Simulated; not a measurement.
## Geometry relaxation, with input and output: CmSi₂ (part 3 of 3)

CmSi₂ (slab, 12 atoms in the cell); DFT PBE, scalar-relativistic, plane waves, PAW, spin-polarised; cutoff 420 eV, 9×7×1 k-mesh, Gaussian smearing of 0.1 eV, collinear spins. It belongs to a series of runs on one base structure; here: (1 0 1) slab, atoms relaxed.

Geometry of the input (Å; fractional positions):
```
4.0593  0.0000  0.0000
-2.0297  5.3230  0.0000
0.0000  0.0000  25.1189
Si 0.2863  0.5727  0.2986
Si 0.4317  0.8635  0.3686
Cm 0.7181  0.4362  0.3862
Si 0.0044  0.0089  0.4037
Si 0.1498  0.2996  0.4737
Cm 0.4362  0.8723  0.4912
Si 0.7225  0.4450  0.5088
Si 0.8679  0.7358  0.5788
Cm 0.1542  0.3085  0.5963
Si 0.4406  0.8812  0.6138
Si 0.5860  0.1720  0.6839
Cm 0.8723  0.7447  0.7014
```

```
SCF converged after 7 iterations
Magnetization: 26.8429 μB (65.4215 up, 38.5785 down)
Absolute magnetization: 27.9861 μB (∫|ρ↑−ρ↓|, with the PAW one-centre terms)
Spin contamination: 0.6160 ħ² per cell (⟨S²⟩ above its minimum at these occupations)
Per-site moments (μB) at R_I (Å): [(-0.011335119292177884, 0.9500652890583217), (-0.01743100223799606, 0.9500652890583217), (6.519217162875424, 1.2105704860290578), (-0.03818296034255204, 0.9728459805069438), (-0.05322189661761837, 0.9681580465401406), (6.554870734231719, 1.2590736156423508), (-0.05784880708198895, 0.9616196997347752), (-0.04877570080563363, 0.9616196997347752), (6.581987331221147, 1.2588887276379335), (-0.04828041745339419, 0.9675116750052598), (-0.04299828485169411, 0.9675116750052598), (6.618219552295373, 1.2081752637947196)]
Free energy (F): -69866.083861 eV
Harris-Foulkes:  -69866.083861 eV  (|F-HF|=9.26e-9)
Internal energy: -69866.053022 eV  (E = F + TS)
E sigma→0 (E₀):  -69866.068442 eV
Entropy (-TS):   -0.030839 eV (-2.570 meV/atom)
Fermi energy:    3.399180 eV
Dipole field:    D = 0.080392 V/Å  (p = 0.241135 e·Å, saw-weighted, corrected)
Work function:   Φ+ = 2.8648 eV   Φ− = 4.8842 eV
Levels:          The Fermi level and band energies are counted from a zero that moves with the ramp; work functions are not
--- Per-component energies (eV) ---
  E_band       = -796.786551
  E_kinetic    = 1758.016648
  E_local      = -72320.259432  (includes V_loc(G=0)·N_el)
  E_nonlocal   = 3328.705958
  E_hartree    = 34757.952017
  E_xc         = -1149.447060
  E_vxc        = -1147.912908  (∫ρ·V_xc dr)
  E_paw        = -59722.226767  (= ΣΔE_a)
  E_vpaw       = -1925.494021  (= ΣTr[D̂ρ^β])
  E_aug_tail   = 0.000054  (compensation charges beyond the density's cutoff)
  E_efield     = 0.009693  (sawtooth field / dipole correction)
  E_vefield    = -5.760987  (∫n·V_field dr)
  E_ewald      = 23481.195868
  E_smearing   = -0.030839  (= −TS)
  E_closure    = 0.000000  (closes the sum)
  Σ components = -69866.083861   (vs F -69866.083861, Δ=0.00e0)
--- Forces (eV/Å), atoms counted from 1 ---
  atom   1  Si    -0.00001339     0.00062544    -0.01156585
  atom   2  Si     0.00018489     0.01057294    -0.00734277
  atom   3  Cm     0.00022573    -0.00585603     0.01174387
  atom   4  Si    -0.00032934    -0.01864957     0.00642885
  atom   5  Si     0.00012818     0.00461705    -0.00666058
  atom   6  Cm     0.00013576     0.00752315     0.00408185
  atom   7  Si    -0.00026626     0.00992384    -0.00247988
  atom   8  Si     0.00002693    -0.00935960     0.00983008
  atom   9  Cm     0.00004183     0.00211041     0.00078583
  atom  10  Si    -0.00001163    -0.00613677    -0.00656722
  atom  11  Si     0.00002443    -0.00173722     0.00169610
  atom  12  Cm    -0.00014686     0.00635671     0.00005243
  max |Σ_I F_I| component: 9.65e-6 eV/Å
--- Band table (eV; the first three rows and the last of 64) ---
  k-point 0 ↑: bands = ["-48.5257", "-48.0848", "-48.0560", "-47.9701", "-18.7200", "-18.4966", "-18.4465", "-18.2433", "-18.1727", "-18.1275", "-18.0655", "-18.0378", "-17.9845", "-17.9471", "-17.9450", "-17.8658", "-8.2667", "-7.4050", "-6.6007", "-4.6605", "-4.1073", "-3.0301", "-1.6277", "-0.8778", "-0.4146", "-0.3650", "-0.3280", "-0.2245", "0.0393", "0.1795", "0.2693", "0.3168", "0.3375", "0.3606", "0.4161", "0.4235", "0.4809", "0.4881", "0.5652", "0.6189", "0.6222", "0.6572", "0.6932", "0.7133", "0.7148", "0.7177", "0.7319", "0.7590", "0.7709", "0.7768", "0.7997", "0.8561", "0.8826", "0.8841", "0.9574", "0.9910", "1.0385", "1.0519", "1.1049", "1.7361", "1.8604", "2.3390", "2.7905", "2.9616", "3.1602", "3.7590", "3.7684", "4.0225", "4.2810", "4.4585", "4.8676", "4.8852", "5.2837", "5.2848", "5.7489", "6.1571", "6.5764", "6.7148", "6.7688", "6.8191"]
  k-point 1 ↑: bands = ["-48.5257", "-48.0847", "-48.0561", "-47.9701", "-18.7236", "-18.4994", "-18.4470", "-18.2593", "-18.1844", "-18.1187", "-18.0725", "-18.0259", "-17.9883", "-17.9446", "-17.9413", "-17.8649", "-8.1427", "-7.3084", "-6.5521", "-4.7344", "-4.1587", "-3.0168", "-1.6625", "-1.0035", "-0.8305", "-0.4033", "-0.2797", "-0.1660", "0.1227", "0.1565", "0.2673", "0.3114", "0.3329", "0.3599", "0.4005", "0.4055", "0.4655", "0.4763", "0.5484", "0.5887", "0.6510", "0.6576", "0.6999", "0.7113", "0.7131", "0.7278", "0.7485", "0.7615", "0.7720", "0.8027", "0.8265", "0.8421", "0.8859", "0.9054", "1.0091", "1.0264", "1.1309", "1.1808", "1.2479", "1.6563", "1.9603", "2.2673", "2.9621", "2.9825", "3.1927", "3.5864", "3.6488", "3.8453", "4.1972", "4.4098", "4.7469", "4.8622", "5.2094", "5.4076", "5.5495", "6.0415", "6.3812", "6.4476", "6.5484", "6.6321"]
  k-point 2 ↑: bands = ["-48.5257", "-48.0846", "-48.0561", "-47.9701", "-18.7317", "-18.5055", "-18.4481", "-18.2888", "-18.2043", "-18.1225", "-18.0628", "-18.0129", "-17.9955", "-17.9404", "-17.9331", "-17.8630", "-7.8056", "-7.0779", "-6.4701", "-4.9660", "-4.2269", "-3.0008", "-1.8632", "-1.4891", "-0.7176", "-0.6393", "-0.3860", "-0.1668", "0.1159", "0.1836", "0.2402", "0.3144", "0.3219", "0.3442", "0.3885", "0.4189", "0.4472", "0.4791", "0.5162", "0.5856", "0.6351", "0.6782", "0.6801", "0.7194", "0.7292", "0.7388", "0.7651", "0.7846", "0.7858", "0.8106", "0.8123", "0.8450", "0.8923", "0.9974", "1.0997", "1.1855", "1.1956", "1.3435", "1.4552", "1.6897", "1.8697", "2.2709", "2.8733", "2.9278", "3.3131", "3.4648", "3.5379", "3.8232", "4.1097", "4.4776", "4.6278", "4.8987", "5.1716", "5.2063", "5.4310", "5.4511", "6.0587", "6.2758", "6.5812", "6.6470"]
  k-point 31 ↓: bands = ["-44.8235", "-44.4407", "-44.3971", "-44.3264", "-16.0809", "-16.0245", "-15.8148", "-15.7203", "-15.6879", "-15.6421", "-15.5767", "-15.5099", "-15.4436", "-15.4177", "-15.3827", "-15.3485", "-6.4210", "-6.0808", "-5.7038", "-5.4046", "-4.4562", "-4.0543", "-3.1833", "-2.7038", "-1.1205", "-0.7794", "0.3047", "0.7704", "0.9142", "1.0825", "1.2548", "1.3893", "1.6784", "1.8964", "2.1149", "2.2696", "2.7192", "2.9076", "3.2484", "3.7529", "3.8206", "3.9684", "3.9865", "4.0877", "4.1091", "4.1506", "4.2333", "4.2616", "4.3077", "4.3134", "4.3334", "4.3802", "4.4296", "4.4503", "4.4811", "4.4936", "4.5408", "4.5487", "4.5785", "4.6065", "4.6105", "4.6481", "4.6671", "4.6801", "4.7116", "4.8602", "5.0207", "5.4115", "5.5185", "5.7758", "5.9645", "6.1723", "6.5949", "7.0071", "7.1321", "7.1997", "7.5131", "7.8637", "8.0802", "8.2129"]
--- Relaxed structure (5 steps of the walk, 5 accepted, 0 SCFs on fresh bases) ---
  F+E_penalty+E_count = -69866.08386144 eV   max|allowed force component| = 1.865e-2 eV/Å
  atoms:
    - { symbol: Si, position: [0.2637787286573095, 0.5282594356676621, 0.30655159526002984] }
    - { symbol: Si, position: [0.4395017647990096, 0.8793426351049345, 0.36014393731195843] }
    - { symbol: Cm, position: [0.7275498010723289, 0.45567252698752075, 0.38953408478473894] }
    - { symbol: Si, position: [0.01636708799105339, 0.033027497638571074, 0.3989714263477713] }
    - { symbol: Si, position: [0.15018424941504394, 0.30046516287727004, 0.4738277400432431] }
    - { symbol: Cm, position: [0.437968984450809, 0.8758430530576514, 0.4923830616317406] }
    - { symbol: Si, position: [0.7228241109893372, 0.445663164919167, 0.5092676417974369] }
    - { symbol: Si, position: [0.8692796735184036, 0.73813751588219, 0.5783449380414015] }
    - { symbol: Cm, position: [0.15222930951689082, 0.30424475902127457, 0.5975734812467266] }
    - { symbol: Si, position: [0.44108798260860593, 0.8818606746575199, 0.615599905511472] }
    - { symbol: Si, position: [0.5805769978352282, 0.16044489888343375, 0.6879445387092182] }
    - { symbol: Cm, position: [0.8687995873459794, 0.7373352317028046, 0.6949465265142624] }
--- Löwdin populations: 12 sites ---
  site symbol       q [e]    m [muB]
     0     Si      3.9247    -0.0409
     1     Si      3.9356    -0.0430
     2     Cm     18.1030     6.8733
     3     Si      3.9000    -0.0932
     4     Si      3.8870    -0.1209
     5     Cm     18.0454     6.8236
     6     Si      3.8905    -0.1318
     7     Si      3.9031    -0.1094
     8     Cm     17.9922     6.8695
     9     Si      3.8608    -0.1048
    10     Si      4.2800    -0.1045
    11     Cm     17.7231     7.0456
  spilling = 0.005334 (of n_electrons = 104.000000)
```

Trajectory as extended XYZ (Å, eV, eV/Å), 5 frames, from step=1 to step=5
```
12
Lattice="4.0593 0.0000 0.0000 -2.0297 5.3230 0.0000 0.0000 0.0000 25.1189" Properties=species:S:1:pos:R:3:forces:R:3 step=1 energy=-69865.81721
Si    0.0000    3.0485    7.5000   -0.0007   0.1555   0.6256
Si    0.0000    4.5963    9.2598   -0.0003  -0.4218  -0.8362
Cm    2.0297    2.3217    9.6998   -0.0007   0.0421   0.0367
Si    0.0000    0.0472   10.1397    0.0008   0.3804  -0.0764
Si    0.0000    1.5950   11.8995   -0.0007   0.0070  -0.0543
Cm    0.0000    4.6434   12.3395   -0.0004  -0.0779   0.4235
Si    2.0297    2.3689   12.7794    0.0017  -0.0355  -0.0635
Si    2.0297    3.9167   14.5393    0.0016   0.0087   0.0092
Cm    0.0000    1.6421   14.9792   -0.0016  -0.1484   0.0941
Si    0.0000    4.6906   15.4192   -0.0009   0.0100   0.4611
Si    2.0297    0.9154   17.1790    0.0011  -0.1421   0.3925
Cm    2.0297    3.9638   17.6189   -0.0001   0.2220  -1.0123
12
Lattice="4.0593 0.0000 0.0000 -2.0297 5.3230 0.0000 0.0000 0.0000 25.1189" Properties=species:S:1:pos:R:3:forces:R:3 step=2 energy=-69866.00724
Si   -0.0002    3.0007    7.5595   -0.0002  -0.0247   0.3311
Si    0.0000    4.6135    9.1996    0.0004  -0.1283  -0.3597
Cm    2.0295    2.3493    9.7162   -0.0004   0.0679   0.0446
Si    0.0000    0.0991   10.0922   -0.0008   0.1458   0.0332
Si    0.0001    1.6023   11.8915   -0.0003  -0.0516   0.0609
Cm    0.0000    4.6399   12.4188    0.0009   0.1289  -0.2677
Si    2.0298    2.3664   12.7805   -0.0009  -0.0764   0.0580
Si    2.0298    3.9196   14.5399    0.0015  -0.0599  -0.1580
Cm   -0.0003    1.6116   15.0150    0.0008   0.0838  -0.0689
Si    0.0001    4.6902   15.4610   -0.0012   0.0943  -0.0155
Si    2.0299    0.8856   17.2591    0.0009  -0.0286   0.0038
Cm    2.0297    3.9711   17.4202   -0.0007  -0.1512   0.3375
12
Lattice="4.0593 0.0000 0.0000 -2.0297 5.3230 0.0000 0.0000 0.0000 25.1189" Properties=species:S:1:pos:R:3:forces:R:3 step=3 energy=-69866.06814
Si   -0.0007    2.9207    7.6436   -0.0003  -0.0767   0.0968
Si   -0.0003    4.6686    9.1240   -0.0001  -0.0331  -0.1588
Cm    2.0291    2.4127    9.7663   -0.0014   0.0189  -0.0306
Si   -0.0003    0.1677   10.0409    0.0010   0.0485   0.0247
Si   -0.0001    1.5978   11.9022   -0.0005  -0.0065   0.0048
Cm    0.0001    4.6462   12.3528    0.0003   0.0284   0.1451
Si    2.0297    2.3509   12.7940    0.0003   0.0622   0.0083
Si    2.0301    3.9255   14.5228    0.0010  -0.0295  -0.0666
Cm    0.0001    1.6185   15.0232   -0.0001  -0.0350  -0.0635
Si    0.0003    4.6875   15.4571   -0.0004   0.0217  -0.0035
Si    2.0304    0.8394   17.2850    0.0009   0.0072  -0.0318
Cm    2.0300    3.9139   17.4415   -0.0006  -0.0060   0.0750
12
Lattice="4.0593 0.0000 0.0000 -2.0297 5.3230 0.0000 0.0000 0.0000 25.1189" Properties=species:S:1:pos:R:3:forces:R:3 step=4 energy=-69866.08217
Si   -0.0014    2.8300    7.6983   -0.0001  -0.0213  -0.0247
Si   -0.0006    4.6749    9.0698   -0.0003   0.0316  -0.0292
Cm    2.0285    2.4252    9.7797    0.0007   0.0160   0.0101
Si   -0.0005    0.1837   10.0235   -0.0003  -0.0309  -0.0062
Si   -0.0002    1.6100   11.8967    0.0002  -0.0129   0.0028
Cm    0.0002    4.6721   12.3665   -0.0001  -0.0479   0.0251
Si    2.0296    2.3727   12.7859   -0.0002   0.0439   0.0233
Si    2.0304    3.9241   14.5263    0.0000  -0.0021   0.0041
Cm    0.0003    1.6123   15.0007    0.0003   0.0020   0.0441
Si    0.0006    4.6852   15.4646    0.0001  -0.0005  -0.0103
Si    2.0310    0.8448   17.2803    0.0002   0.0058  -0.0003
Cm    2.0302    3.9143   17.4610   -0.0005   0.0160  -0.0390
12
Lattice="4.0593 0.0000 0.0000 -2.0297 5.3230 0.0000 0.0000 0.0000 25.1189" Properties=species:S:1:pos:R:3:forces:R:3 step=5 energy=-69866.08386
Si   -0.0014    2.8119    7.7002    0.0000   0.0006  -0.0116
Si   -0.0007    4.6807    9.0464    0.0002   0.0106  -0.0073
Cm    2.0285    2.4255    9.7847    0.0002  -0.0059   0.0117
Si   -0.0006    0.1758   10.0217   -0.0003  -0.0186   0.0064
Si   -0.0002    1.5994   11.9020    0.0001   0.0046  -0.0067
Cm    0.0002    4.6621   12.3681    0.0001   0.0075   0.0041
Si    2.0296    2.3723   12.7923   -0.0003   0.0099  -0.0025
Si    2.0305    3.9291   14.5274    0.0000  -0.0094   0.0098
Cm    0.0004    1.6195   15.0104    0.0000   0.0021   0.0008
Si    0.0006    4.6941   15.4632    0.0000  -0.0061  -0.0066
Si    2.0311    0.8540   17.2804    0.0000  -0.0017   0.0017
Cm    2.0302    3.9248   17.4563   -0.0001   0.0064   0.0001
```

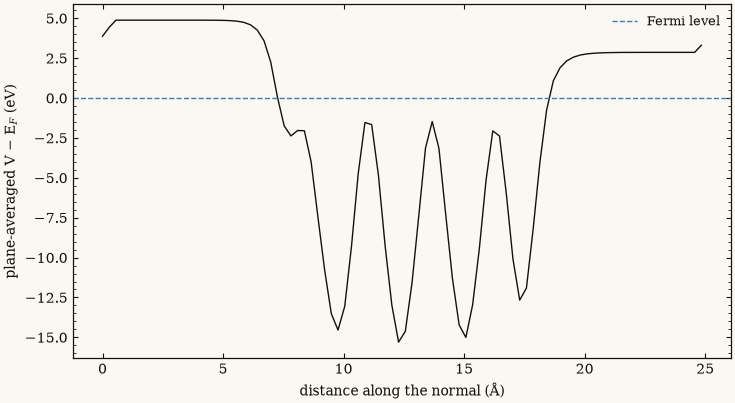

Plane average of the electrostatic potential energy of an electron across the cell, from the Fermi level. The vacuum level lies 2.86 eV above the Fermi level on the upper side and 4.88 eV on the lower.

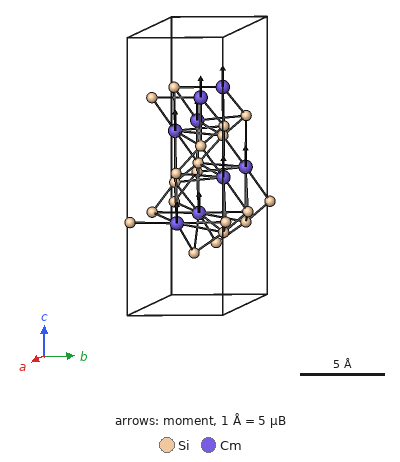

Magnetic moments of the sites as black arrows (ball-and-stick view of the 2 × 1 repeat of the cell, with the vacuum cut short, seen slightly off an axis); small moments hardly show. The run is collinear, so the axis drawn is arbitrary. Site moments: Cm12 (6.62 μB); Cm9 (6.58 μB); Cm6 (6.55 μB); Cm3 (6.52 μB); Si7 (−0.06 μB); Si5 (−0.05 μB). They are counted near the atoms and needn't add up to the moment of the cell. Atoms are counted from 1 in the order of the input.

Results in brief

| quantity | value |
| --- | --- |
| outcome | converged |
| electrons treated | 104 |
| free energy | −69866.0839 eV |
| work function, top face | 2.86 eV |
| work function, bottom face | 4.88 eV |
| Fermi energy | 3.399 eV |
| gap on the k-point mesh | none (metallic) |
| net moment of the cell | 26.84 μB |
| integrated absolute moment | 27.99 μB |
| final volume | 542.76 Å³ |
| work function (upper face) | 2.86 eV |
| largest force (length of the vector) at the end | 0.020 eV/Å |
| hardware | 4 threads of Arm Neoverse N1, 60 GiB of memory available, shared host |
| wall time | 15 min (CPU time 57 min) |
| peak memory | 2.8 GiB |

The electronic state found may not be the lowest one. The program warns: the k-point mesh lowers the symmetry that the run can use. Spin–orbit coupling is left out, which matters for Cm.
